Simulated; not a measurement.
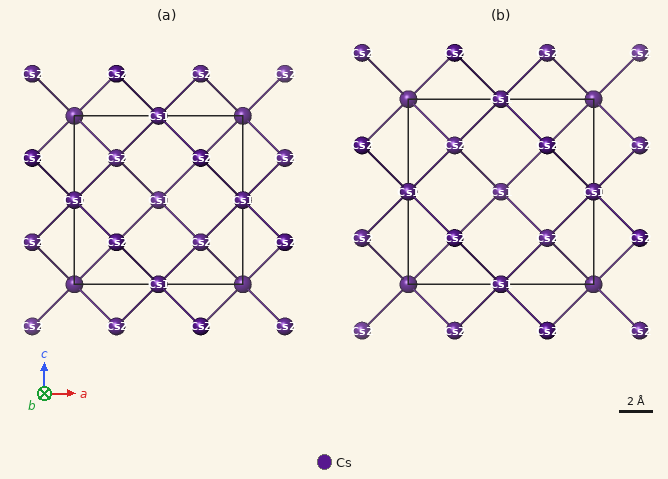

The structure of a crystal of Cs (built on the diamond_227 type) before (left) and after (right) a relaxation, at one scale.

A ball-and-stick model of the conventional cell (4 times the calculation's cell), seen along the b axis. Lengths and directions refer to the drawn axes.

Case: diamond type (Fd-3m, No. 227).

Theory: DFT PBE, scalar-relativistic, plane waves, PAW.

The input:
```yaml
crystal:
  lattice:
    - [0.0, 5.2004022391, 5.2004022391]
    - [5.2004022391, 0.0, 5.2004022391]
    - [5.2004022391, 5.2004022391, 0.0]
  atoms:
    - { symbol: Cs, position: [0.5, 0.5, 0.5] }
    - { symbol: Cs, position: [0.75, 0.75, 0.75] }
basis:
  ecutwfc: 420
kpoints:
  mp_grid: { grid: [10, 10, 10] }
hamiltonian:
  xc: pbe
scf:
  occupations: { method: gaussian, width: 0.1 }
output:
  forces: true
  stress: true
  eigenvalues: true
relax:
  adjacent_minimum: "off"
  f_tol: 0.01
  max_steps: 80
  cell: { stress_tol: 0.05 }
```

What changed between the two?

The atoms keep their places relative to the cell (all moves are under 0.005 Å). The volume changes by +32.9 %, with a = b = c 10.401 → 11.435 Å (+9.9 %). Among the contacts that change: Cs1–Cs2 4.504 → 4.951 Å. The space group stays Fd-3m (No. 227). After 4 accepted moves (5 points after the start) the energy has fallen by 77.7 meV per cell of the calculation. All forces vanish by symmetry, so only the cell relaxes. The pressure goes from 0.31 to 0.01 GPa. The SCF was repeated once at an unchanged geometry on a basis and grid sized afresh for the cell, which shifted the energy by 1.4 meV per cell of the calculation at most.

Run time: the PBE cell relaxation behind this (2 atoms in its input) took 48 s on one thread (processor not recorded). The program was a development build.
